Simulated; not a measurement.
# Te2Mo (1T (CdI2) bulk type): the dielectric function from several functionals

Aim: the dielectric function of Te2Mo (1T (CdI2) bulk type) in the independent-particle picture, and how it depends on the functional. The runs, in order: optics with PBE on 6×6×4; optics with r2SCAN on 6×6×4.

Program: an electronic-structure code. Level of theory: plane waves, PAW; no local fields, no excitons. These are calculated values, not measurements.

3 further runs of the same task are left out: 3 that didn't finish. Runs told in other sessions of the task aren't counted.

### Step 1. The structure to begin with

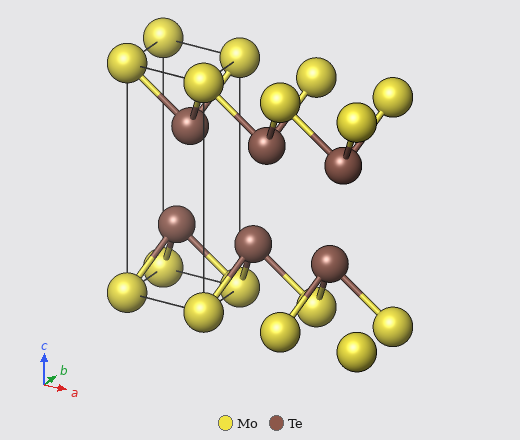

The starting structure, seen slightly off an axis (molybdenum yellow, tellurium brown). 3×1×1 cells are drawn. Atoms on the faces are drawn again on the opposite ones.

Structure file:

```xyz
3
Lattice="3.5195 0.0000 0.0000 -1.7597 3.0479 0.0000 0.0000 0.0000 7.2145" Properties=species:S:1:pos:R:3 pbc="T T T"
Mo    0.0000    0.0000    0.0000
Te    0.0000    2.0320    1.8283
Te    1.7597    1.0160    5.3862
```

Cell and atoms come from an earlier r2SCAN+rVV10 relaxation. No spin polarisation is used; should the compound be magnetic, its bands and low-energy spectrum would differ. No run includes spin-orbit coupling, which matters for Te.

### Step 2. Optics, PBE

Input file input.yaml:

```yaml
crystal:
  lattice:
    - [3.5194545161, 0.0, 0.0]
    - [-1.759727258, 3.0479370184, 0.0]
    - [0.0, 0.0, 7.2144528824]
  atoms:
    - { symbol: Mo, position: [0.0, 0.0, 0.0] }
    - { symbol: Te, position: [0.3333333333, 0.6666666667, 0.253415608] }
    - { symbol: Te, position: [0.6666666667, 0.3333333333, 0.746584392] }
kpoints:
  mp_grid: { grid: [6, 6, 4] }
hamiltonian:
  xc: pbe
scf:
  occupations: { method: fermi_dirac, width: 0.02 }
output:
  optics:
    e_range: [0, 12]
    de: 0.05
    sigma: 0.1
    bands: { spectra_wanted_up_to: 12 }
  write_density: true
  write_potential: true
  elf: true
  volumetric_format: npy
```

On the command line:

```console
$ dft run input.yaml --threads 4 --pin off --max-ram 3686MiB --backend cpu --events-out ev --progress --plain --runs-dir out
```

Standard output:

```text
Warning: RAYON_NUM_THREADS=4 ignored (pool sized by the plan → 4); use --threads N
Engine: dft, aarch64-unknown-linux-gnu
Pseudopotentials: kind: paw
Pseudopotential: Mo, paw, valence charge 14, recommended cutoff 420 eV (normal), Mo.paw
Pseudopotential: Te, paw, valence charge 16, recommended cutoff 420 eV (normal), Te.paw
Functional definition: PBE
  parameter kappa = 0.804
  parameter beta = 0.06672455060314922
  exchange = pbe_x(kappa = kappa, mu = beta*pi^2/3)
  correlation = pbe_c(beta = beta)
Crystal: 3 atoms, lattice volume = 77.390 Å³
Basis set: ecut = 420 eV, 1519 PW (Γ)
Bands: 28, of which v1, the nominal top of the filled ones, is band 23 counted from 1 (22 counted from 0)
Symmetry: 12 space group operations
Space group: P-3m1 (ITA 164), of the structure as read, at distance tolerance 4.3e-5 Å
k-points: 24 of 144
Non-local potential: Mo, projectors of the file, l = 0: 3, l = 1: 2, l = 2: 2, l = 3: 1
Non-local potential: Te, projectors of the file, l = 0: 2, l = 1: 2, l = 2: 2, l = 3: 2
PAW form: soft (Blöchl's): semilocal exchange-correlation on the pseudo side does not see the compensation charge
PAW one-centre angular grid: Mo, 590 points (default); XC on 64 Gauss nodes
PAW one-centre angular grid: Te, 590 points (default); XC on 64 Gauss nodes
Initial density: superposition of atomic densities (neutral atoms: chi_scale 0, normalization atom), corrected by the library's trained network
Initial wavefunctions: pseudopotential atomic-orbital guess
Functional: x = pbe(κ = 0.804, μ = 0.2195149727645171), c = pbe(β = 0.06672455060314922)
SCF iter   1: F=—  HF=-18916.200302 eV  |F-HF|=—  |Δ(HF+E_count)|=         —  Δρ=2.72e-3  dr2=6.51e-3  ethr=1.77e-3  ⟨swp⟩=6.6  Hψ=2977  notcnv=0
preconditioner: auto → LDOS  [insulator: Δε(μ)=0.204 eV  Ē_g=7.336 eV  σ=0.020 eV  W_gap=0.70  n_scr=22 (ndim 8)  ℏωp=17.9 eV  f_vac=0.024  D(μ)=2.19/eV (n_scr^D=22)  ε∞_Penn≈7.0  β→1.0]
SCF iter   2: F=—  HF=-18916.200768 eV  |F-HF|=—  |Δ(HF+E_count)|=   4.66e-4  Δρ=7.18e-4  dr2=4.13e-4  ethr=1.41e-5  ⟨swp⟩=2.5  Hψ=1208  notcnv=0  defer=6
SCF iter   3: F=—  HF=-18916.200786 eV  |F-HF|=—  |Δ(HF+E_count)|=   1.84e-5  Δρ=3.50e-4  dr2=1.78e-4  ethr=8.97e-7  ⟨swp⟩=2.0  Hψ=1256  notcnv=0  defer=6
SCF iter   4: F=—  HF=-18916.200744 eV  |F-HF|=—  |Δ(HF+E_count)|=   4.22e-5  Δρ=7.61e-5  dr2=9.52e-6  ethr=3.88e-7  ⟨swp⟩=2.1  Hψ=1166  notcnv=0  defer=6
SCF iter   5: F=—  HF=-18916.200742 eV  |F-HF|=—  |Δ(HF+E_count)|=   1.90e-6  Δρ=2.21e-5  dr2=7.29e-7  ethr=2.07e-8  ⟨swp⟩=2.0  Hψ=841  notcnv=0  defer=6
SCF iter   6: F=—  HF=-18916.200741 eV  |F-HF|=—  |Δ(HF+E_count)|=   1.01e-6  Δρ=6.81e-6  dr2=7.75e-8  ethr=1.59e-9  ⟨swp⟩=2.0  Hψ=878  notcnv=0  defer=6
SCF iter   7: F=—  HF=-18916.200741 eV  |F-HF|=—  |Δ(HF+E_count)|=   5.70e-9  Δρ=1.18e-6  dr2=1.46e-9  ethr=1.68e-10  ⟨swp⟩=2.0  Hψ=784  notcnv=0  defer=6
SCF iter   8: F=—  HF=-18916.200741 eV  |F-HF|=—  |Δ(HF+E_count)|=   1.29e-9  Δρ=2.44e-7  dr2=1.15e-10  ethr=3.18e-12  ⟨swp⟩=2.0  Hψ=884  notcnv=0  defer=6
SCF iter   9: F=-18916.200741 eV  HF=-18916.200741 eV  |F-HF|=3.64e-12  |Δ(HF+E_count)|=  7.28e-12  Δρ=6.22e-8  dr2=3.55e-12  ethr=1.00e-12  ⟨swp⟩=4.3  Hψ=1647  notcnv=0
SCF 1 converged in 9 iterations: F = -18916.200741 eV  dr2 = 3.55e-12
NSCF: frozen V_eff on 24 k-points
Optics k sum: 0 of 24 k-points
[...]
output.optics: what the bands over the 48 summed would add to eps1, eps2 and the energy-loss function is held between a lower and an upper bound (7 Lanczos steps). eps1, eps2 and their loss function (loss_summed_bands) are given on every row as the summed bands alone make them. Along an axis, on a row where the two bounds hold the loss function to about 1 % of the greater of itself and 0.5 % of |1/eps|, its cell (loss_completed) is given, with the completed eps1 and eps2 that it is formed of (a cell that is left empty reads nan in the table and null in the record). The two bounds hold it so along every axis on all 240 rows up to 12.000 eV. The run works to bound the rows up to 12.000 eV and no higher ones: a peak of the loss function over that energy may be left empty with no warning. To have the run work for it, set output.optics.bands.spectra_wanted_up_to to a higher energy. perfect_screening_sum, loss_f_sum_n_eff and, beside carriers, perfect_screening_limit are those of loss_summed_bands: over the bounded function the two sums would run over rows that are not all bounded, and lack what the bands left out lay past the top of the energy grid. Bounded is said of the bands left out alone, which are those that the basis at basis.ecutwfc holds: it says nothing of that cutoff, of the k-point mesh, of what the sum inside its cells errs by (eps2_relative_error), of the factors of all_electron_strengths, nor of how far the SCF is converged. The bands left out are taken at the k-points, and what their mean over the points' cells stands off that by is in neither bound: the run's estimate of it, which the test of a row counts in, is 0.12 % of |eps| at the most among the values given; where the mean stood off by over 0.5 % the points' spread read 0.1 to 3 times that
SCF converged after 9 iterations
Free energy (F): -18916.200741 eV
Harris-Foulkes:  -18916.200741 eV  (|F-HF|=3.64e-12)
Internal energy: -18916.197878 eV  (E = F + TS)
E sigma→0 (E₀):  -18916.199310 eV
Entropy (-TS):   -0.002863 eV (-0.954 meV/atom)
Fermi energy:    12.580628 eV
--- Per-component energies (eV) ---
  E_band       = -596.470206
  E_kinetic    = 803.767618
  E_local      = -3893.599147  (includes V_loc(G=0)·N_el)
  E_nonlocal   = -476.236596
  E_hartree    = 2156.235347
  E_xc         = -432.387842
  E_vxc        = -437.786145  (∫ρ·V_xc dr)
  E_paw        = -12526.909851  (= ΣΔE_a)
  E_vpaw       = -905.086233  (= ΣTr[D̂ρ^β])
  E_aug_tail   = -0.000292  (compensation charges beyond the density's cutoff)
  E_ewald      = -4547.067116
  E_smearing   = -0.002863  (= −TS)
  E_closure    = -0.000000  (closes the sum)
  Σ components = -18916.200741   (vs F -18916.200741, Δ=0.00e0)
--- Band table (eV; the first three rows and the last of 24) ---
  k-point 0: bands = ["-48.9088", "-24.7962", "-24.7962", "-24.7867", "-24.7867", "-24.7238", "-24.7238", "-24.7179", "-24.7179", "-24.6967", "-24.6944", "-23.0178", "-22.9480", "-22.9480", "-0.9645", "0.1601", "6.2770", "9.8595", "9.8595", "10.8553", "11.0635", "11.6241", "11.6241", "13.7984", "13.7984", "15.8783", "15.8783", "17.6710"]
  k-point 1: bands = ["-48.9088", "-24.7963", "-24.7963", "-24.7867", "-24.7867", "-24.7241", "-24.7241", "-24.7176", "-24.7176", "-24.6964", "-24.6947", "-23.0178", "-22.9480", "-22.9480", "-0.8675", "0.0018", "6.6848", "9.7279", "9.8659", "9.8659", "11.6229", "11.6229", "11.6330", "13.7313", "13.7313", "15.9899", "15.9899", "18.1149"]
  k-point 2: bands = ["-48.9088", "-24.7963", "-24.7963", "-24.7867", "-24.7867", "-24.7243", "-24.7243", "-24.7173", "-24.7173", "-24.6957", "-24.6954", "-23.0178", "-22.9480", "-22.9480", "-0.7223", "-0.2018", "7.3276", "8.7812", "9.8724", "9.8724", "11.6218", "11.6218", "11.8036", "13.6690", "13.6690", "16.0989", "16.0989", "18.2778"]
  k-point 23: bands = ["-48.8986", "-24.7980", "-24.7761", "-24.7761", "-24.7749", "-24.7352", "-24.7347", "-24.7347", "-24.7204", "-24.6847", "-24.6847", "-23.0389", "-23.0389", "-22.9462", "1.5634", "1.5634", "7.4886", "7.5222", "7.5222", "8.5420", "9.3383", "9.3383", "12.3917", "12.3917", "12.9761", "15.2843", "15.2843", "18.0214"]
```

Wall time 79 s (4 threads of Arm Neoverse V1, shared host); peak memory 0.85 GiB.

From the head of optics.tsv:

```
# eps2_relative_error = 0.0026
# drude_weight_relative_error = 0.0146
# drude_damping_ev = 0e0
# drude_plasma_energy_squared_ev2(xx yy zz xy xz yz) = 6.137599 6.137599 3.067902 -0.000000 -0.000000 0.000000
# drude_plasma_energy_ev(xx yy zz) = 2.477418 2.477418 1.751543
# f_sum_n_eff(xx yy zz) = 26.110189 26.110189 26.404765 of n_electrons = 46.000000
# n_bands = 48
# n_bands_set_by = photon_energy
# valid_up_to_ev = 17.366390
```

The dielectric function from optics.tsv (yy equals xx), one row in 6 (narrow peaks fall between the rows):

```
E (eV)  ε₂ xx  ε₂ zz     ε₁ xx     ε₁ zz
  0.05  43.51   5.54  -2321.70  -1193.10
  0.35  30.51  10.92    -35.72     -5.73
  0.65  19.08   8.65      3.54      6.40
  0.95  14.95   6.46     13.05      9.49
  1.25  21.92   7.35     19.05     10.98
  1.55  18.25   6.59      9.80     10.75
  1.85  17.11   4.94     13.18     10.40
  2.15  24.06   6.10      0.89     11.35
  2.45  16.02   5.87      5.02     12.07
  2.75  16.19   6.30      6.17     13.49
  3.05  15.86   8.78      2.70     15.38
  3.35  18.59  14.88      0.61     15.31
  3.65  13.86  19.22     -1.45      8.05
  3.95  11.22  15.43     -1.16      1.75
  4.25  10.43  12.92     -1.05      2.97
  4.55  10.06  13.93     -1.52      1.20
  4.85   9.98  10.28     -2.61     -1.74
  5.15   8.68   6.04     -2.78     -0.05
  5.45   7.03   6.15     -3.29      3.13
  5.75   6.14   7.68     -2.70      4.26
  6.05   5.03   8.91     -2.35      4.58
  6.35   4.35  10.50     -2.03      3.34
  6.65   3.38  11.78     -0.85      0.99
  6.95   4.79  10.70     -0.43     -0.76
  7.25   4.25   9.98     -0.24     -1.16
  7.55   4.23   9.61     -0.06     -3.50
  7.85   4.30   7.22      0.41     -2.99
  8.15   5.23   7.52      0.80     -3.16
  8.45   5.95   6.82     -0.16     -4.47
  8.75   6.05   4.70     -0.87     -4.25
  9.05   6.02   4.17     -2.14     -3.17
  9.35   4.82   4.54     -2.76     -2.71
  9.65   4.03   4.12     -2.93     -3.23
  9.95   3.24   3.66     -2.68     -3.19
 10.25   2.95   3.16     -2.37     -3.34
 10.55   2.46   2.47     -2.48     -3.18
 10.85   2.08   2.01     -1.90     -2.71
 11.15   2.22   2.03     -1.77     -2.41
 11.45   2.07   1.85     -1.68     -2.30
 11.75   1.93   1.70     -1.60     -2.16
```

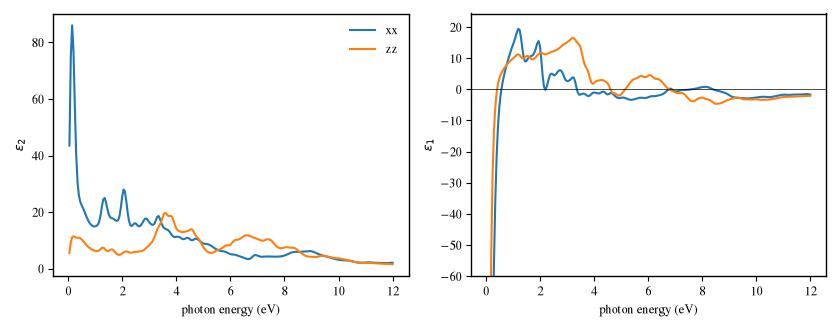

Imaginary (left) and real part (right) of the dielectric function. The free carriers drive ε₁ far below the frame at low energy.

Tallest peaks of ε₂ (mean of the periodic axes): 61.0 at 0.15 eV, 19.0 at 1.35 eV, 20.6 at 2.05 eV. The bands are partly filled, so the low end hangs on the mesh and the damping.

(Continued in part 2 of 2.)
